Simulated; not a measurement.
# Geometry relaxation of EuPtSi3 (part 1 of 3)

The run: geometry relaxation of EuPtSi3 (5 atoms in the cell). Method and program: DFT r2SCAN, scalar-relativistic, plane waves, PAW, spin-polarised.

Figures and captions count atoms from 1; the log counts them from 0 in places.

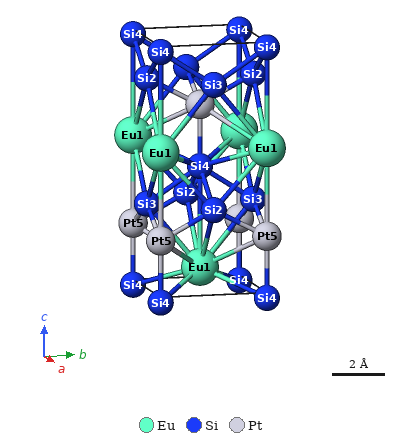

*The structure as given in the input (ball-and-stick view of the cell 2 times as large as that of the calculation, set on its symmetry axes, seen slightly off an axis; atoms are numbered from 1 in the order of the input).*

The input
```yaml
crystal:
  lattice:
    - [-2.133, 2.133, 4.9384]
    - [2.133, -2.133, 4.9384]
    - [2.133, 2.133, -4.9384]
  atoms:
    - { symbol: Eu, position: [0.5764334534, 0.5764334534, 0.0], spin: 7.39 }
    - { symbol: Si, position: [0.83856371, 0.33856371, 0.5] }
    - { symbol: Si, position: [0.33856371, 0.83856371, 0.5] }
    - { symbol: Si, position: [0.9790251438, 0.9790251438, 0.0] }
    - { symbol: Pt, position: [0.2252109827, 0.2252109827, 0.0] }
basis:
  ecutwfc: 500
  ecutrho_ratio: 4
kpoints:
  mp_grid: { grid: [14, 14, 14] }
hamiltonian:
  xc: r2scan
scf:
  occupations: { method: gaussian, width: 0.05 }
output:
  forces: true
  stress: true
  eigenvalues: true
  populations: true
  efg: { contact_densities: true, quadrupole_moments_barn: { Eu: 0.903 } }
magnetization:
  spin_polarized: true
relax:
  f_tol: 0.01
  max_steps: 40
```

Launch command:
```bash
dft run input.yaml --threads 4 --pin off --max-ram 10240MiB --backend cpu --events-out ev --progress --plain --runs-dir out
```

What the program printed
```
Warning: where an SCF of this run starts from atoms to list the orders of its open shells, Eu (site 0, from 0) starts with 6.32 μB on its 4f shell and 0.68 μB on its 5d shell, in the place of the 7.39 μB that the deck gives it: its open shells can hold no more by Hund's first rule. To start from spheres of the given moment, type scf.initial_density.shell_occupations: []
Warning: output.stress: scf.convergence.dr2_threshold = 1e-7 eV (the SCF's general default) is looser than the 5e-10 eV advised for a printed stress (1e-10 eV for each atom of the cell: 5). What an SCF threshold leaves in a stress goes as its square root, and in the free energy as the threshold itself, and one threshold admits the most on a small cell: of the crystals measured, under no hybrid functional and no lock of the moments, on runs that ended without the residual-converged pass, on stresses that held no estimate of that error, the worst erred by over 100 MPa in a component at 1e-7 eV an atom and by under 5 at 1e-10. Every solve of this run answers to scf.convergence.dr2_threshold, and the tensor of one is reported: a single SCF on the reported geometry and on this run's grids (its basis.xc_grid and basis.ecutrho_ratio typed), with scf.convergence.dr2_threshold at 5e-10 eV or tighter, prints it and tightens no other solve. Else set scf.convergence.dr2_threshold to 5e-10 eV or tighter. The threshold is an SCF's pass mark: one that does not reach it within its budget of iterations ends unconverged, or closes short of it on a stop that the run arms, and scf.convergence.dr2_threshold's page says what that costs each kind of run
Eu: projections on atomic orbitals take those of the free atom [Kr 4d10] 4f7 5s2 5p6 5d0 6s2, of charge +0.00 (hamiltonian.pseudopotentials.projection_atoms); the dataset's partial waves leave at most 1.0e-3 of an orbital's norm unspanned inside its sphere
Eu, Pt: output.efg is read without spin–orbit coupling, which moves field gradients at and beside such atoms by some per cent and up to a factor of two; PAW files take it under magnetization.noncollinear and magnetization.spin_orbit
Engine: dft, x86_64-unknown-linux-gnu
Pseudopotentials: kind: paw
Pseudopotential: Eu, paw, valence charge 17, recommended cutoff 500 eV (meta_gga), Eu.paw
Pseudopotential: Si, paw, valence charge 4, recommended cutoff 500 eV (meta_gga), Si.paw
Pseudopotential: Pt, paw, valence charge 18, recommended cutoff 500 eV (meta_gga), Pt.paw
Functional definition: r2SCAN
  parameter k0 = 0.174
  parameter k1 = 0.065
  parameter a1 = 4.9479
  exchange = r2scan_x(k0 = k0, k1 = k1, a1 = a1)
  correlation = r2scan_c
Crystal: 5 atoms, lattice volume = 89.873 Å³
Basis set: ecut = 500 eV, 2275 PW (Γ), exchange–correlation on 180×180×180 points (64 copies of the dense FFT grid, shifted against one another)
Bands: 33, of which v1, the nominal top of the filled ones, is band 24 counted from 1 (23 counted from 0)
Symmetry: 8 space group operations
Space group: I4mm (ITA 107), of the structure as read, at distance tolerance 4.5e-5 Å
Magnetic group: BNS 107.227 (UNI 887), of the structure as read, at distance tolerance 4.5e-5 Å
k-points: 244 of 2744 (time reversal used)
Non-local potential: Eu, projectors of the file, l = 0: 3, l = 1: 2, l = 2: 2, l = 3: 3
Non-local potential: Si, projectors of the file, l = 0: 2, l = 1: 2, l = 2: 2
Non-local potential: Pt, projectors of the file, l = 0: 3, l = 1: 2, l = 2: 2, l = 3: 1
PAW form: soft (Blöchl's): semilocal exchange-correlation on the pseudo side does not see the compensation charge
PAW frozen core: Eu, regenerated for the run's functional (the file was generated under x = pbe(κ = 0.804, μ = 0.2195149727645171), c = pbe(β = 0.06672455060314922))
PAW frozen core: Si, regenerated for the run's functional (the file was generated under x = pbe(κ = 0.804, μ = 0.2195149727645171), c = pbe(β = 0.06672455060314922))
PAW frozen core: Pt, regenerated for the run's functional (the file was generated under x = pbe(κ = 0.804, μ = 0.2195149727645171), c = pbe(β = 0.06672455060314922))
PAW one-centre angular grid: Eu, 2702 points (default); XC on 160 Gauss nodes
PAW one-centre angular grid: Si, 302 points (default); XC on 160 Gauss nodes
PAW one-centre angular grid: Pt, 590 points (default); XC on 160 Gauss nodes
Initial density: superposition of atomic densities (chi_scale 0.1, normalization cell)
Starting moments: Σ|m| = 7.39 μB on 1 of 5 sites
Initial wavefunctions: pseudopotential atomic-orbital guess
Functional: x = r2scan, c = r2scan; τ floored in thin density (d = 2e-4 eV/Å³)
SCF iter   1: F=—  HF=-23237.694092 eV  |F-HF|=—  |Δ(HF+E_count)|=         —  Δρ=4.22e-2 (↑4.22e-2 ↓3.48e-2)  dr2=5.16e0  dr2_τ=5.21e-2  dr2_m=3.53e-1  M=6.652 μB ∫|m|=6.911 μB  β_m=1.00  ethr=3.10e-3  ⟨swp⟩=6.9  Hψ=73921  notcnv=0
Mixer restart at iter 1: flushing history
preconditioner: auto → Kerker (q_TF=auto, 2.449 Å⁻¹)  [metal: Δε(μ)=0.008 eV  Ē_g=10.608 eV  σ=0.050 eV  W_gap=0.09  n_scr=30 (ndim 8)  ℏωp=23.8 eV  f_vac=0.000  D(μ)=3.58/eV (n_scr^D=32)]
spin=Collinear: Kerker preconditioning applied to the charge; magnetization (m = ρ↑ − ρ↓) channel mixes plain (no charge-response kernel on spin).
SCF iter   2: F=—  HF=-23237.599938 eV  |F-HF|=—  |Δ(HF+E_count)|=   9.42e-2  Δρ=1.74e-2 (↑1.71e-2 ↓1.74e-2)  dr2=1.12e0  dr2_τ=2.61e-2  dr2_m=1.60e-3  M=6.555 μB ∫|m|=6.890 μB  β_m=1.00  ethr=3.10e-3  ⟨swp⟩=2.3  Hψ=31568  notcnv=0  defer=660  κ⁻¹=1.0e0(r=1)
SCF iter   3: F=—  HF=-23237.711865 eV  |F-HF|=—  |Δ(HF+E_count)|=   1.12e-1  Δρ=9.28e-3 (↑9.28e-3 ↓9.18e-3)  dr2=2.36e-1  dr2_τ=2.15e-3  dr2_m=6.05e-4  M=6.560 μB ∫|m|=6.913 μB  β_m=1.00  ethr=2.37e-3  ⟨swp⟩=2.9  Hψ=28207  notcnv=0  defer=663  κ⁻¹=6.5e-2(r=2)
SCF iter   4: F=—  HF=-23237.843764 eV  |F-HF|=—  |Δ(HF+E_count)|=   1.32e-1  Δρ=6.80e-3 (↑6.80e-3 ↓6.07e-3)  dr2=1.19e-1  dr2_τ=7.93e-4  dr2_m=7.27e-4  M=6.603 μB ∫|m|=6.947 μB  β_m=1.00  ethr=5.01e-4  ⟨swp⟩=2.7  Hψ=27600  notcnv=0  defer=749  κ⁻¹=5.2e-3(r=3)
SCF iter   5: F=—  HF=-23237.993406 eV  |F-HF|=—  |Δ(HF+E_count)|=   1.50e-1  Δρ=3.85e-3 (↑3.85e-3 ↓3.02e-3)  dr2=4.43e-2  dr2_τ=4.29e-4  dr2_m=2.68e-4  M=6.680 μB ∫|m|=6.997 μB  β_m=1.00  ethr=2.53e-4  ⟨swp⟩=3.4  Hψ=33868  notcnv=0  defer=760  κ⁻¹=6.2e-4(r=4)
SCF iter   6: F=—  HF=-23238.054712 eV  |F-HF|=—  |Δ(HF+E_count)|=   6.13e-2  Δρ=2.09e-3 (↑2.09e-3 ↓1.99e-3)  dr2=2.05e-2  dr2_τ=1.26e-4  dr2_m=1.07e-4  M=6.719 μB ∫|m|=7.013 μB  β_m=1.00  ethr=9.42e-5  ⟨swp⟩=3.6  Hψ=33409  notcnv=0  defer=764  κ⁻¹=1.7e-4(r=5)
SCF iter   7: F=—  HF=-23238.077906 eV  |F-HF|=—  |Δ(HF+E_count)|=   2.32e-2  Δρ=8.90e-4 (↑8.90e-4 ↓7.30e-4)  dr2=3.40e-3  dr2_τ=2.25e-5  dr2_m=8.98e-5  M=6.756 μB ∫|m|=7.026 μB  β_m=1.00  ethr=4.37e-5  ⟨swp⟩=4.0  Hψ=36640  notcnv=0  defer=822  κ⁻¹=5.0e-5(r=6)
SCF iter   8: F=—  HF=-23238.077427 eV  |F-HF|=—  |Δ(HF+E_count)|=   4.79e-4  Δρ=6.22e-4 (↑6.05e-4 ↓6.22e-4)  dr2=1.19e-3  dr2_τ=1.34e-5  dr2_m=1.72e-6  M=6.765 μB ∫|m|=7.032 μB  β_m=1.00  ethr=7.24e-6  ⟨swp⟩=2.4  Hψ=30000  notcnv=0  defer=1181  κ⁻¹=3.7e-5(r=7)
SCF iter   9: F=—  HF=-23238.077737 eV  |F-HF|=—  |Δ(HF+E_count)|=   3.09e-4  Δρ=5.33e-4 (↑5.33e-4 ↓2.62e-4)  dr2=2.99e-4  dr2_τ=2.33e-6  dr2_m=3.63e-5  M=6.764 μB ∫|m|=7.032 μB  β_m=1.00  ethr=2.52e-6  ⟨swp⟩=2.4  Hψ=28611  notcnv=0  defer=1194  κ⁻¹=2.0e-5(r=8)
SCF iter  10: F=—  HF=-23238.078425 eV  |F-HF|=—  |Δ(HF+E_count)|=   6.89e-4  Δρ=2.51e-4 (↑2.51e-4 ↓1.25e-4)  dr2=9.51e-5  dr2_τ=5.83e-7  dr2_m=6.70e-6  M=6.759 μB ∫|m|=7.027 μB  β_m=1.00  ethr=6.36e-7  ⟨swp⟩=2.0  Hψ=27933  notcnv=0  defer=1200  κ⁻¹=1.8e-5(r=8)
SCF iter  11: F=—  HF=-23238.078522 eV  |F-HF|=—  |Δ(HF+E_count)|=   9.70e-5  Δρ=1.06e-4 (↑1.00e-4 ↓1.06e-4)  dr2=2.80e-5  dr2_τ=4.07e-7  dr2_m=8.88e-8  M=6.757 μB ∫|m|=7.026 μB  β_m=1.00  ethr=2.02e-7  ⟨swp⟩=2.0  Hψ=27584  notcnv=0  defer=1200  κ⁻¹=3.2e-5(r=8)
SCF iter  12: F=—  HF=-23238.078550 eV  |F-HF|=—  |Δ(HF+E_count)|=   2.79e-5  Δρ=3.57e-5 (↑3.57e-5 ↓3.43e-5)  dr2=5.20e-6  dr2_τ=4.62e-8  dr2_m=1.12e-7  M=6.757 μB ∫|m|=7.025 μB  β_m=1.00  ethr=5.96e-8  ⟨swp⟩=2.0  Hψ=27638  notcnv=0  defer=1199  κ⁻¹=1.1e-5(r=8)
SCF iter  13: F=—  HF=-23238.078554 eV  |F-HF|=—  |Δ(HF+E_count)|=   4.00e-6  Δρ=2.54e-5 (↑2.34e-5 ↓2.54e-5)  dr2=2.29e-6  dr2_τ=1.06e-8  dr2_m=1.17e-8  M=6.757 μB ∫|m|=7.025 μB  β_m=1.00  ethr=1.11e-8  ⟨swp⟩=2.0  Hψ=25609  notcnv=0  defer=1199  κ⁻¹=1.1e-5(r=8)
SCF iter  14: F=-23238.078554 eV  HF=-23238.078555 eV  |F-HF|=5.99e-7  |Δ(HF+E_count)|=   7.41e-7  Δρ=2.59e-5 (↑2.59e-5 ↓6.82e-6)  dr2=7.65e-7  dr2_τ=3.36e-9  dr2_m=1.26e-7  M=6.757 μB ∫|m|=7.025 μB  ethr=4.88e-9  ⟨swp⟩=10.9  Hψ=87742  notcnv=0
SCF 1 converged in 14 iterations: F = -23238.078554 eV  dr2 = 7.65e-7
  greatest PAW one-centre occupation: 1.000 electrons in one spin orbital (limit 2), on the Pt atom at site 4 (counted from 0), in its partial waves of l = 0
relax step   1: F+E_penalty+E_count = -23238.07855439 eV  Δ(F+E_penalty+E_count) = +0.000e0 eV  max|allowed force component| = 1.293e-1 eV/Å  Δτ_max = 0.0000 Å  (14 SCF iters, dr2 threshold 2.50e-6 eV, accepted)
Initial density: handed on by an earlier stage of this run
Starting moments: Σ|m| = 7.39 μB on 1 of 5 sites; this step starts from the density that it was given
Initial wavefunctions: those handed on with the density
iter 1 solved again at ethr=3.84e-6 eV; its pass at ethr=3.10e-3 eV (dr2=1.80e-3 eV) is discarded
SCF iter   1: F=—  HF=-23238.054208 eV  |F-HF|=—  |Δ(HF+E_count)|=         —  Δρ=5.37e-3 (↑5.37e-3 ↓4.49e-3)  dr2=1.71e-3  dr2_τ=1.91e-3  dr2_m=1.99e-2  M=6.755 μB ∫|m|=7.025 μB  β_m=1.00  ethr=3.84e-6  ⟨swp⟩=2.0  Hψ=53754  notcnv=0  defer=1255
preconditioner: auto → Kerker (q_TF=auto, 2.449 Å⁻¹)  [metal: Δε(μ)=0.005 eV  Ē_g=10.572 eV  σ=0.050 eV  W_gap=0.05  n_scr=30 (ndim 8)  ℏωp=23.8 eV  f_vac=0.000  D(μ)=2.02/eV (n_scr^D=10)]
spin=Collinear: Kerker preconditioning applied to the charge; magnetization (m = ρ↑ − ρ↓) channel mixes plain (no charge-response kernel on spin).
SCF iter   2: F=—  HF=-23238.079147 eV  |F-HF|=—  |Δ(HF+E_count)|=   2.49e-2  Δρ=1.02e-3 (↑1.02e-3 ↓6.18e-4)  dr2=6.53e-4  dr2_τ=5.16e-5  dr2_m=4.87e-4  M=6.755 μB ∫|m|=7.025 μB  β_m=1.00  ethr=3.64e-6  ⟨swp⟩=3.0  Hψ=29117  notcnv=0  defer=1255  κ⁻¹=1.0e0(r=1)
SCF iter   3: F=—  HF=-23238.079624 eV  |F-HF|=—  |Δ(HF+E_count)|=   4.77e-4  Δρ=2.40e-4 (↑2.06e-4 ↓2.40e-4)  dr2=2.98e-4  dr2_τ=1.45e-6  dr2_m=3.14e-6  M=6.756 μB ∫|m|=7.025 μB  β_m=1.00  ethr=1.39e-6  ⟨swp⟩=2.0  Hψ=21261  notcnv=0  defer=1255  κ⁻¹=1.5e-2(r=2)
SCF iter   4: F=—  HF=-23238.079599 eV  |F-HF|=—  |Δ(HF+E_count)|=   2.56e-5  Δρ=1.40e-4 (↑1.25e-4 ↓1.40e-4)  dr2=1.30e-4  dr2_τ=5.18e-7  dr2_m=1.08e-6  M=6.756 μB ∫|m|=7.025 μB  β_m=1.00  ethr=6.33e-7  ⟨swp⟩=1.1  Hψ=16277  notcnv=0  defer=1255  κ⁻¹=1.9e-3(r=3)
SCF iter   5: F=—  HF=-23238.079579 eV  |F-HF|=—  |Δ(HF+E_count)|=   1.96e-5  Δρ=5.99e-5 (↑5.99e-5 ↓5.70e-5)  dr2=1.94e-5  dr2_τ=1.53e-7  dr2_m=1.69e-7  M=6.755 μB ∫|m|=7.025 μB  β_m=1.00  ethr=2.76e-7  ⟨swp⟩=2.2  Hψ=24514  notcnv=0  defer=1255  κ⁻¹=3.6e-4(r=4)
SCF iter   6: F=—  HF=-23238.079578 eV  |F-HF|=—  |Δ(HF+E_count)|=   4.99e-7  Δρ=4.92e-5 (↑3.88e-5 ↓4.92e-5)  dr2=7.31e-6  dr2_τ=3.88e-8  dr2_m=4.17e-8  M=6.755 μB ∫|m|=7.025 μB  β_m=1.00  ethr=4.12e-8  ⟨swp⟩=1.4  Hψ=20001  notcnv=0  defer=1255  κ⁻¹=9.6e-5(r=5)
SCF iter   7: F=—  HF=-23238.079578 eV  |F-HF|=—  |Δ(HF+E_count)|=   6.97e-7  Δρ=1.97e-5 (↑1.97e-5 ↓1.85e-5)  dr2=7.74e-7  dr2_τ=9.72e-9  dr2_m=4.43e-8  M=6.755 μB ∫|m|=7.025 μB  β_m=1.00  ethr=1.56e-8  ⟨swp⟩=2.1  Hψ=23613  notcnv=0  defer=1255  κ⁻¹=1.6e-5(r=6)
SCF iter   8: F=—  HF=-23238.079578 eV  |F-HF|=—  |Δ(HF+E_count)|=   1.87e-7  Δρ=1.19e-5 (↑1.19e-5 ↓1.12e-5)  dr2=3.82e-7  dr2_τ=4.10e-9  dr2_m=1.87e-9  M=6.755 μB ∫|m|=7.025 μB  β_m=1.00  ethr=1.65e-9  ⟨swp⟩=2.4  Hψ=21456  notcnv=0  defer=1255  κ⁻¹=2.2e-6(r=7)
SCF iter   9: F=—  HF=-23238.079578 eV  |F-HF|=—  |Δ(HF+E_count)|=   3.75e-7  Δρ=3.03e-5 (↑3.03e-5 ↓5.53e-6)  dr2=1.21e-6  dr2_τ=1.24e-9  dr2_m=1.61e-7  M=6.755 μB ∫|m|=7.024 μB  β_m=1.00  ethr=8.13e-10  ⟨swp⟩=2.2  Hψ=25383  notcnv=0  defer=1255  κ⁻¹=4.6e-7(r=8)
SCF iter  10: F=-23238.079578 eV  HF=-23238.079578 eV  |F-HF|=4.06e-8  |Δ(HF+E_count)|=   5.98e-8  Δρ=4.65e-6 (↑4.65e-6 ↓2.92e-6)  dr2=5.51e-8  dr2_τ=2.99e-10  dr2_m=2.27e-9  M=6.755 μB ∫|m|=7.024 μB  ethr=8.13e-10  ⟨swp⟩=8.1  Hψ=64163  notcnv=0
SCF 2 converged in 10 iterations: F = -23238.079578 eV  dr2 = 5.51e-8
relax step   2: F+E_penalty+E_count = -23238.07957817 eV  Δ(F+E_penalty+E_count) = -1.024e-3 eV  max|allowed force component| = 5.181e-2 eV/Å  Δτ_max = 0.0106 Å  (10 SCF iters, dr2 threshold 1.04e-6 eV, accepted)
```

The r2SCAN relaxation behind this (5 atoms in its input) took 25 min on 4 threads of AMD EPYC (Zen 3), with a peak memory of 2.5 GiB. The host was shared with other jobs. The program was a development build.
